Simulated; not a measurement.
**WGe2P4 monolayer in a perpendicular field**

Aim: how the WGe2P4 monolayer screens a field along its normal, and what the field does to its bands. A positive field points along +c.

Program: an electronic-structure code. Level of theory: plane-wave DFT, PBE-D3(BJ), built-in PAW. Results are calculated unless marked as measured.

## 1. Starting point

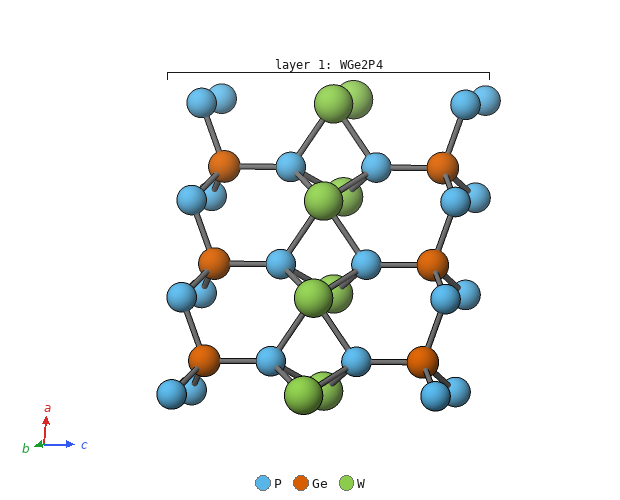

The starting structure, seen from the side, with the c axis across the page (phosphorus blue, germanium orange, tungsten green). 3×1×1 cells are drawn. Bonds to atoms that aren't drawn are left out. Some periodic images of atoms are drawn too.

The cell holds 7 atoms: 4 P, 2 Ge and 1 W. Cell: a = 3.580 Å, b = 3.580 Å, c = 48.448 Å, α = 90.0°, β = 90.0°, γ = 120.0°. Vacuum lies along c.

## 2. Relaxing the slab

The starting cell is a guess, so the in-plane lattice and the atoms are relaxed first, with the slab cut off from its images along the normal.

input.yaml

```yaml
crystal:
  lattice:
    - [3.58, 0.0, 0.0]
    - [-1.79, 3.1003709455, 0.0]
    - [0.0, 0.0, 48.4482162967]
  atoms:
    - { symbol: P, position: [0.0, 0.0, 0.4097158062] }
    - { symbol: Ge, position: [0.3333333333, 0.6666666667, 0.4252699244] }
    - { symbol: P, position: [0.3333333333, 0.6666666667, 0.4706792329] }
    - { symbol: W, position: [0.0, 0.0, 0.5] }
    - { symbol: P, position: [0.3333333333, 0.6666666667, 0.5293207671] }
    - { symbol: Ge, position: [0.3333333333, 0.6666666667, 0.5747300756] }
    - { symbol: P, position: [0.0, 0.0, 0.5902841938] }
  periodic: [true, true, false]
kpoints:
  mp_grid: { grid: [12, 12, 1] }
hamiltonian:
  xc: pbe
  dispersion: d3bj
scf:
  occupations: { method: fermi_dirac, width: 0.05 }
  convergence: { dr2_threshold: 1.0e-09 }
relax:
  f_tol: 0.004
  max_steps: 90
  cell: {}
output:
  write_potential: true
  write_density: true
  volumetric_format: npy
```

Command:

```console
$ dft run input.yaml --threads 2 --pin off --max-ram 3072MiB --backend cpu --events-out ev --progress --plain --runs-dir out
```

Numbers of over 12 decimals in the logs are rounded to 6 here.

The log of the run:

```text
Warning: relax.cell: scf.convergence.dr2_threshold = 1e-9 eV is looser than the 1.99148999688e-10 eV advised for a relaxation that steers and ends on the stress (1e-10 eV for each atom of the cell: 7, times the square of relax.cell.stress_2d_tol = 0.05 N/m over 18.7 Å (the atoms' height at the walk's start and 5 Å past either face), 2.667e-2 GPa, over a crystal's default 0.05). What an SCF threshold leaves in a stress goes as its square root, and in the free energy as the threshold itself, and one threshold admits the most on a small cell: [figures from the program's tests cut] Set scf.convergence.dr2_threshold to 1.99148999688e-10 eV or tighter. [rest of the remark cut]
Engine: dft, x86_64-unknown-linux-gnu
Pseudopotentials: kind: paw
Pseudopotential: P, paw, valence charge 5, recommended cutoff 420 eV (normal), P.paw
Pseudopotential: Ge, paw, valence charge 14, recommended cutoff 420 eV (normal), Ge.paw
Pseudopotential: W, paw, valence charge 14, recommended cutoff 420 eV (normal), W.paw
Functional definition: PBE
  parameter kappa = 0.804
  parameter beta = 0.066725
  exchange = pbe_x(kappa = kappa, mu = beta*pi^2/3)
  correlation = pbe_c(beta = beta)
Crystal: 7 atoms, lattice volume = 537.743 Å³
Basis set: ecut = 420 eV, 10343 PW (Γ), exchange–correlation on 48×48×648 points (8 copies of the dense FFT grid, shifted against one another)
Bands: 38, of which v1, the nominal top of the filled ones, is band 31 counted from 1 (30 counted from 0)
Symmetry: 12 space group operations
Space group: P-6m2 (ITA 187), of the structure as read, at distance tolerance 8.1e-5 Å
k-points: 19 of 144 (time reversal used)
Non-local potential: P, projectors of the file, l = 0: 2, l = 1: 2, l = 2: 2
Non-local potential: Ge, projectors of the file, l = 0: 2, l = 1: 2, l = 2: 3, l = 3: 1
Non-local potential: W, projectors of the file, l = 0: 3, l = 1: 2, l = 2: 2, l = 3: 1
PAW form: soft (Blöchl's): semilocal exchange-correlation on the pseudo side does not see the compensation charge
PAW one-centre angular grid: P, 110 points (default); XC on 64 Gauss nodes
PAW one-centre angular grid: Ge, 590 points (default); XC on 64 Gauss nodes
PAW one-centre angular grid: W, 590 points (default); XC on 64 Gauss nodes
Initial density: superposition of atomic densities (neutral atoms: chi_scale 0, normalization atom), corrected by the library's trained network
Initial wavefunctions: pseudopotential atomic-orbital guess
Functional: x = pbe(κ = 0.804, μ = 0.219515), c = pbe(β = 0.066725)
SCF iter   1: F=—  HF=-21999.466744 eV  |F-HF|=—  |Δ(HF+E_count)|=         —  Δρ=3.23e-3  dr2=5.86e-1  ethr=1.77e-3  ⟨swp⟩=16.1  Hψ=5119  notcnv=0  defer=1
preconditioner: auto → Resta (q_TF=auto, 1.903 Å⁻¹)  ε∞=2.3  [insulator: Δε(μ)=0.470 eV  Ē_g=8.232 eV  σ=0.050 eV  W_gap=0.98  n_scr=28 (ndim 8)  ℏωp=9.3 eV  f_vac=0.737  D(μ)=0.02/eV (n_scr^D=0)  ε∞_Penn≈2.3  vacuum switching on, ρ_ref=4.9e-3 e/Å³]
SCF iter   2: F=—  HF=-21999.496166 eV  |F-HF|=—  |Δ(HF+E_count)|=   2.94e-2  Δρ=4.83e-3  dr2=1.02e0  ethr=9.46e-4  ⟨swp⟩=4.6  Hψ=1385  notcnv=0  defer=27
preconditioner: auto → LDOS  [insulator: Δε(μ)=0.221 eV  Ē_g=8.297 eV  σ=0.050 eV  W_gap=0.74  n_scr=28 (ndim 8)  ℏωp=9.3 eV  f_vac=0.737  D(μ)=0.86/eV (n_scr^D=8)  ε∞_Penn≈2.3  β→1.0]
SCF iter   3: F=—  HF=-21999.406544 eV  |F-HF|=—  |Δ(HF+E_count)|=   8.96e-2  Δρ=1.43e-3  dr2=6.27e-2  ethr=9.46e-4  ⟨swp⟩=3.3  Hψ=1013  notcnv=0  defer=27
SCF iter   4: F=—  HF=-21999.402676 eV  |F-HF|=—  |Δ(HF+E_count)|=   3.87e-3  Δρ=4.25e-4  dr2=3.96e-3  ethr=1.01e-4  ⟨swp⟩=3.6  Hψ=1425  notcnv=0  defer=28
SCF iter   5: F=—  HF=-21999.402369 eV  |F-HF|=—  |Δ(HF+E_count)|=   3.07e-4  Δρ=2.08e-4  dr2=3.41e-4  ethr=6.39e-6  ⟨swp⟩=2.9  Hψ=1369  notcnv=0  defer=28
SCF iter   6: F=—  HF=-21999.402395 eV  |F-HF|=—  |Δ(HF+E_count)|=   2.59e-5  Δρ=1.95e-4  dr2=3.96e-4  ethr=5.49e-7  ⟨swp⟩=3.6  Hψ=1626  notcnv=0  defer=28
SCF iter   7: F=—  HF=-21999.402304 eV  |F-HF|=—  |Δ(HF+E_count)|=   9.13e-5  Δρ=3.21e-5  dr2=7.77e-6  ethr=5.49e-7  ⟨swp⟩=3.0  Hψ=1360  notcnv=0  defer=28
SCF iter   8: F=—  HF=-21999.402237 eV  |F-HF|=—  |Δ(HF+E_count)|=   6.65e-5  Δρ=1.33e-5  dr2=1.52e-6  ethr=1.25e-8  ⟨swp⟩=3.6  Hψ=1667  notcnv=0  defer=28
SCF iter   9: F=—  HF=-21999.402375 eV  |F-HF|=—  |Δ(HF+E_count)|=   1.37e-4  Δρ=1.45e-6  dr2=1.85e-8  ethr=2.45e-9  ⟨swp⟩=2.9  Hψ=1504  notcnv=0  defer=27
SCF iter  10: F=—  HF=-21999.402375 eV  |F-HF|=—  |Δ(HF+E_count)|=   1.84e-8  Δρ=5.24e-7  dr2=1.37e-9  ethr=2.98e-11  ⟨swp⟩=4.1  Hψ=1810  notcnv=0  defer=27
SCF iter  11: F=-21999.402375 eV  HF=-21999.402375 eV  |F-HF|=1.36e-9  |Δ(HF+E_count)|=   5.30e-9  Δρ=1.46e-7  dr2=2.67e-10  ethr=1.61e-12  ⟨swp⟩=12.7  Hψ=6087  notcnv=0
SCF 1 converged in 11 iterations: F = -21999.402375 eV  dr2 = 2.67e-10
  greatest PAW one-centre occupation: 1.000 electrons in one spin orbital (limit 2), on the W atom at site 3 (counted from 0), in its partial waves of l = 0
relax step   1: F+E_penalty+E_count = -21999.40237475 eV  Δ(F+E_penalty+E_count) = +0.000e0 eV  max|allowed force component| = 3.114e0 eV/Å  Δτ_max = 0.0000 Å  P = +1.880 N/m  Ω = 537.743 Å³  fix = [c, alpha, beta]  reactions: c +0.000 N/m  (11 SCF iters, accepted)
Crystal: 7 atoms, lattice volume = 529.868 Å³
Basis set: ecut = 420 eV, 10199 PW (Γ), exchange–correlation on 48×48×648 points (8 copies of the dense FFT grid, shifted against one another)
Initial density: handed on by an earlier stage of this run
Initial wavefunctions: those handed on with the density
iter 1 solved again at ethr=4.24e-4 eV; its pass at ethr=3.10e-3 eV (dr2=2.63e-1 eV) is discarded
SCF iter   1: F=—  HF=-22000.614435 eV  |F-HF|=—  |Δ(HF+E_count)|=         —  Δρ=5.24e-3  dr2=2.53e-1  ethr=4.24e-4  ⟨swp⟩=2.4  Hψ=5799  notcnv=0
preconditioner: auto → LDOS  [insulator: Δε(μ)=0.221 eV  Ē_g=8.215 eV  σ=0.050 eV  W_gap=0.77  n_scr=28 (ndim 8)  ℏωp=9.4 eV  f_vac=0.730  D(μ)=0.19/eV (n_scr^D=2)  ε∞_Penn≈2.3  β→1.0]
SCF iter   2: F=—  HF=-22000.774118 eV  |F-HF|=—  |Δ(HF+E_count)|=   1.60e-1  Δρ=6.00e-3  dr2=1.29e0  ethr=4.09e-4  ⟨swp⟩=6.3  Hψ=1972  notcnv=0  defer=1  recentre
SCF iter   3: F=—  HF=-22000.571355 eV  |F-HF|=—  |Δ(HF+E_count)|=   2.03e-1  Δρ=2.39e-3  dr2=1.26e-1  ethr=4.09e-4  ⟨swp⟩=5.7  Hψ=2060  notcnv=0  defer=27
SCF iter   4: F=—  HF=-22000.554011 eV  |F-HF|=—  |Δ(HF+E_count)|=   1.73e-2  Δρ=6.75e-4  dr2=3.38e-3  ethr=2.04e-4  ⟨swp⟩=3.8  Hψ=1214  notcnv=0  defer=27
SCF iter   5: F=—  HF=-22000.554278 eV  |F-HF|=—  |Δ(HF+E_count)|=   2.67e-4  Δρ=2.30e-4  dr2=7.13e-4  ethr=5.45e-6  ⟨swp⟩=3.2  Hψ=1526  notcnv=0  defer=27
[...]
SCF iter   8: F=—  HF=-22000.796933 eV  |F-HF|=—  |Δ(HF+E_count)|=   7.24e-5  Δρ=8.58e-6  dr2=6.11e-7  ethr=4.30e-8  ⟨swp⟩=3.4  Hψ=1546  notcnv=0  defer=23
SCF iter   9: F=—  HF=-22000.797068 eV  |F-HF|=—  |Δ(HF+E_count)|=   1.35e-4  Δρ=2.14e-6  dr2=3.41e-8  ethr=9.86e-10  ⟨swp⟩=3.5  Hψ=1648  notcnv=0  defer=23
SCF iter  10: F=—  HF=-22000.797068 eV  |F-HF|=—  |Δ(HF+E_count)|=   8.75e-9  Δρ=4.93e-7  dr2=2.19e-9  ethr=5.50e-11  ⟨swp⟩=3.6  Hψ=1703  notcnv=0  defer=23
SCF iter  11: F=-22000.797068 eV  HF=-22000.797068 eV  |F-HF|=2.66e-10  |Δ(HF+E_count)|=   3.46e-9  Δρ=2.13e-7  dr2=1.93e-10  ethr=1.61e-12  ⟨swp⟩=12.8  Hψ=6217  notcnv=0
SCF 3 converged in 11 iterations: F = -22000.797068 eV  dr2 = 1.93e-10
relax step   3: F+E_penalty+E_count = -22000.79706838 eV  Δ(F+E_penalty+E_count) = -2.428e-1 eV  max|allowed force component| = 3.379e-1 eV/Å  Δτ_max = 0.1984 Å  P = -0.856 N/m  Ω = 517.928 Å³  energy of the carried Pulay correction = +1.027e-3 eV  fix = [c, alpha, beta]  reactions: c +0.000 N/m  (11 SCF iters, accepted)
[...]
relax step   4: F+E_penalty+E_count = -22000.81659875 eV  Δ(F+E_penalty+E_count) = -1.953e-2 eV  max|allowed force component| = 8.687e-2 eV/Å  Δτ_max = 0.0536 Å  P = -0.190 N/m  Ω = 513.314 Å³  energy of the carried Pulay correction = +1.271e-3 eV  fix = [c, alpha, beta]  reactions: c +0.000 N/m  (10 SCF iters, accepted)
[...]
relax step   5: F+E_penalty+E_count = -22000.81699632 eV  Δ(F+E_penalty+E_count) = -3.976e-4 eV  max|allowed force component| = 1.664e-2 eV/Å  Δτ_max = 0.0043 Å  P = +0.026 N/m  Ω = 512.702 Å³  energy of the carried Pulay correction = +1.304e-3 eV  fix = [c, alpha, beta]  reactions: c +0.000 N/m  (8 SCF iters, accepted)
[...]
relax step   6: F+E_penalty+E_count = -22000.81701153 eV  Δ(F+E_penalty+E_count) = -1.521e-5 eV  max|allowed force component| = 1.969e-3 eV/Å  Δτ_max = 0.0006 Å  P = +0.026 N/m  Ω = 512.804 Å³  energy of the carried Pulay correction = +1.298e-3 eV  fix = [c, alpha, beta]  reactions: c +0.000 N/m  (6 SCF iters, accepted)
Initial wavefunctions: pseudopotential atomic-orbital guess (no wavefunctions were taken with the density)
iter 1 solved again at ethr=8.34e-7 eV; its pass at ethr=3.10e-3 eV (dr2=5.17e-4 eV) is discarded
SCF iter   1: F=—  HF=-22000.815860 eV  |F-HF|=—  |Δ(HF+E_count)|=         —  Δρ=2.76e-5  dr2=6.01e-7  ethr=8.34e-7  ⟨swp⟩=5.1  Hψ=8048  notcnv=0
eigensolver tolerance schedule: the retry pair's looser diagonalisation over-reported the residual by 859.12 of it (diagonalisation noise at 0.30 of the residual, at the tolerance the schedule requests for it); recorded, not acted on — ethr = c·dr2/N_el stays at c = 1.0e-1
SCF iter   2: F=—  HF=-22000.815964 eV  |F-HF|=—  |Δ(HF+E_count)|=   1.04e-4  Δρ=1.51e-5  dr2=2.30e-7  ethr=9.69e-10  ⟨swp⟩=5.1  Hψ=2436  notcnv=0
SCF iter   3: F=—  HF=-22000.815964 eV  |F-HF|=—  |Δ(HF+E_count)|=   3.14e-7  Δρ=3.90e-6  dr2=3.75e-7  ethr=3.70e-10  ⟨swp⟩=2.8  Hψ=1371  notcnv=0
SCF iter   4: F=—  HF=-22000.815964 eV  |F-HF|=—  |Δ(HF+E_count)|=   1.86e-8  Δρ=2.22e-6  dr2=9.80e-8  ethr=3.70e-10  ⟨swp⟩=2.9  Hψ=1112  notcnv=0
SCF iter   5: F=—  HF=-22000.815964 eV  |F-HF|=—  |Δ(HF+E_count)|=   4.53e-9  Δρ=7.00e-7  dr2=8.98e-9  ethr=1.58e-10  ⟨swp⟩=2.0  Hψ=901  notcnv=0
SCF iter   6: F=-22000.815964 eV  HF=-22000.815964 eV  |F-HF|=5.82e-11  |Δ(HF+E_count)|=  6.95e-10  Δρ=2.27e-7  dr2=9.59e-11  ethr=1.61e-12  ⟨swp⟩=14.8  Hψ=6732  notcnv=0
SCF 7 converged in 6 iterations: F = -22000.815964 eV  dr2 = 9.59e-11
relax step   7: F+E_penalty+E_count = -22000.81596445 eV  Δ(F+E_penalty+E_count) = +1.047e-3 eV  max|allowed force component| = 1.906e-3 eV/Å  Δτ_max = 0.0000 Å  P = +0.015 N/m  Ω = 512.804 Å³  fix = [c, alpha, beta]  reactions: c +0.000 N/m  stress off target by 1.54e-2 N/m on what of the cell is left free  SCF on the basis re-selected at this cell (its energy is not comparable with the rows above)  (6 SCF iters)
basis re-selected at this cell: Δ(F+E_penalty+E_count) = +1.047e-3 eV, ΔP = -0.011 N/m vs the last step (what re-selecting the basis moved, of the pressure what is left beyond the Pulay correction that the steps carried, after the strain that the cell walked since its last selection, with what the two solves' SCF thresholds leave and, on support functions, any second-order correction that the steps lacked; it is no m [...]
WARN: The output density's exchange-correlation potential varies sharply where the density is thin. Do not read a vacuum level from v_tot or v_xc, or from such a field of the output density. On a cell that repeats whose density bears no net charge and no dipole along the vacuum's axis use v_es (v_loc + v_h of the components); under efield.dipole_correction with no amplitude use v_es + v_field, which holds any externa [...]
SCF converged after 6 iterations
Free energy (F): -22000.815964 eV
Harris-Foulkes:  -22000.815964 eV  (|F-HF|=5.82e-11)
Internal energy: -22000.815931 eV  (E = F + TS)
E sigma→0 (E₀):  -22000.815948 eV
Entropy (-TS):   -0.000033 eV (-0.005 meV/atom)
Fermi energy:    -5.008877 eV
--- Per-component energies (eV) ---
  E_band       = -1376.002043
  E_kinetic    = 956.868011
  E_local      = -281333.953266  (includes V_loc(G=0)·N_el)
  E_nonlocal   = 976.350619
  E_hartree    = 139710.717847
  E_xc         = -664.749938
  E_vxc        = -612.039266  (∫ρ·V_xc dr)
  E_paw        = -14881.886123  (= ΣΔE_a)
  E_vpaw       = -784.664562  (= ΣTr[D̂ρ^β])
  E_aug_tail   = 0.000565  (compensation charges beyond the density's cutoff)
  E_ewald      = 133238.239887
  E_disp       = -2.403533  (pairwise vdW)
  E_smearing   = -0.000033  (= −TS)
  E_closure    = 0.000000  (closes the sum)
  Σ components = -22000.815964   (vs F -22000.815964, Δ=0.00e0)
--- Forces (eV/Å), atoms counted from 1 ---
  atom   1  P      0.00000000    -0.00000000    -0.00086091
  atom   2  Ge    -0.00000000    -0.00000000    -0.00190569
  atom   3  P      0.00000000    -0.00000000     0.00127053
  atom   4  W     -0.00000000    -0.00000000     0.00000000
  atom   5  P      0.00000000    -0.00000000    -0.00127053
  atom   6  Ge    -0.00000000    -0.00000000     0.00190569
  atom   7  P      0.00000000    -0.00000000     0.00086091
  max |Σ_I F_I| component: 5.46e-16 eV/Å
--- 2D stress c σ (N/m, compression-positive) ---
        0.015444       0.000000       0.000000
        0.000000       0.015444       0.000000
        0.000000       0.000000       0.000000
  P = ½ c Tr σ = 0.0154 N/m
--- Band table (eV; the first three rows and the last of 19) ---
  k-point 0: bands = [... 27 lower, -5.7220, -5.6772, -5.6772, -5.4520, -2.4745, -2.4745, -2.3173, -2.2599, ... 3 higher]
  k-point 1: bands = [... 27 lower, -6.1630, -5.9308, -5.8782, -5.4413, -2.7129, -2.5488, -2.2801, -2.1046, ... 3 higher]
  k-point 2: bands = [... 27 lower, -6.3915, -6.3268, -6.2738, -5.6318, -3.1251, -3.0378, -2.3034, -2.1703, ... 3 higher]
  k-point 18: bands = [... 27 lower, -8.0132, -7.0296, -6.3709, -5.3724, -4.6736, -4.0685, -3.4056, -2.7692, ... 3 higher]
  the weakly bound empty levels are not read free of the cell's end (no_gap_told)
--- Relaxed structure (6 steps of the walk, 6 accepted, 1 SCFs on fresh bases) ---
  F+E_penalty+E_count = -22000.81596445 eV   max|allowed force component| = 1.906e-3 eV/Å   (the final SCF, on the basis selected at the relaxed cell)
  cell:  # Å, volume = 512.8040 Å³
    - [3.496001, 0.0, 0.0]
    - [-1.748000, 3.027625, 0.0]
    - [0.0, 0.0, 48.4482162967]
  atoms:
    - { symbol: P, position: [1.0573552618554987e-17, -5.135725556199064e-17, 0.400392] }
    - { symbol: Ge, position: [0.333333, 0.666667, 0.423298] }
    - { symbol: P, position: [0.333333, 0.666667, 0.471184] }
    - { symbol: W, position: [1.0573552618554987e-17, -5.135725556199064e-17, 0.5] }
    - { symbol: P, position: [0.333333, 0.666667, 0.528816] }
    - { symbol: Ge, position: [0.333333, 0.666667, 0.576702] }
    - { symbol: P, position: [1.0573552618554987e-17, -5.135725556199064e-17, 0.599608] }
```

Run time: 1.7 min. Hardware: 2 threads of Intel Xeon Platinum 8488C (Sapphire Rapids), shared host; peak memory 0.91 GiB.

Step by step:

| step | energy less that of the first step (eV) | largest force component (eV/Å) | volume (Å³) |
| --- | --- | --- | --- |
| 1 | 0.0000 | 3.1140 | 537.74 |
| 2 | -1.1519 | 1.0976 | 529.87 |
| 3 | -1.3947 | 0.3379 | 517.93 |
| 4 | -1.4142 | 0.0869 | 513.31 |
| 5 | -1.4146 | 0.0166 | 512.70 |
| 6 | -1.4146 | 0.0020 | 512.80 |
| 7* | -1.4136 | 0.0019 | 512.80 |

Relaxation steps marked * repeat the geometry before them on a plane-wave basis chosen anew for their cell, so energy and pressure can jump there.

The run keeps the 12 symmetry operations that it works with, so distortions that break them were not tested.

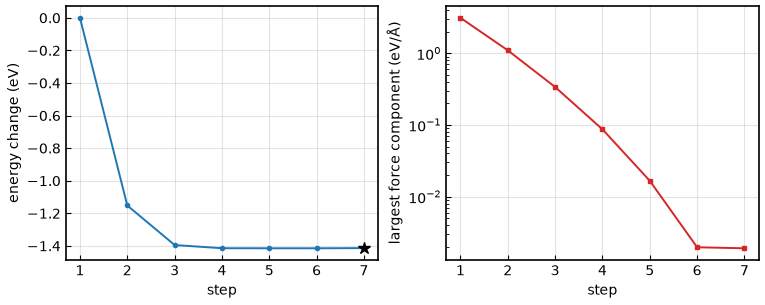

Energy and largest force along the relaxation. Stars mark steps on a basis chosen anew.

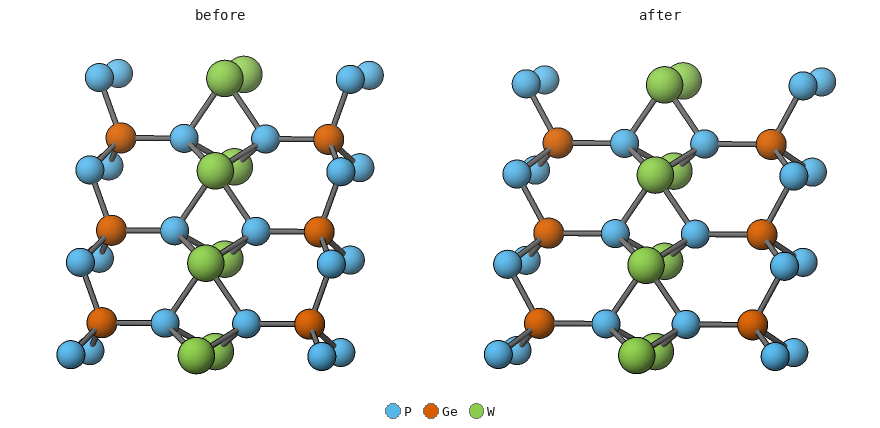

Before and after, at one scale. Bonds to atoms that aren't drawn are left out.

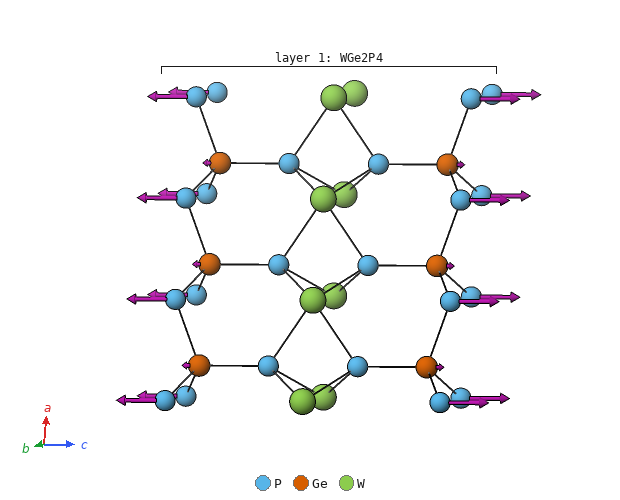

Displacements in the relaxation, exaggerated, measured against the changing cell; the longest in the cell stands for 0.45 Å. Bonds to atoms that aren't drawn are left out. 3×1×1 cells are drawn. Some periodic images of atoms are drawn too.

| cell as run | before | after | change |
| --- | --- | --- | --- |
| a (Å) | 3.580 | 3.496 | -2.3 % |
| b (Å) | 3.580 | 3.496 | -2.3 % |

The atoms that moved most (Å, along periodic axes as changes of fractional coordinates times the final cell, across vacuum about the mean position):

```csv
atom,dx,dy,dz,length
P7,0.000,0.000,0.452,0.452
P1,0.000,0.000,-0.452,0.452
Ge6,0.000,0.000,0.096,0.096
Ge2,0.000,0.000,-0.096,0.096
P3,0.000,0.000,0.024,0.024
P5,0.000,0.000,-0.024,0.024
```

The lattice constant a goes from 3.580 to 3.496 Å.

(Part 1 of 2 ends here.)

[Logs are printed without paths, hosts, clocks, repeated set-up lines and the standing remarks that a program may print on its own settings, such as how far it seeks lower states.]

[Hosts, paths, dates, database ids (printed as entryN), source tags and the programs' standing remarks are cut or masked in the printed files.]

[Maps of the electrostatic potential energy from the program leave out the sawtooth potential of an applied field or a dipole correction, so their vacuum need not be flat; planar profiles and work functions include it.]
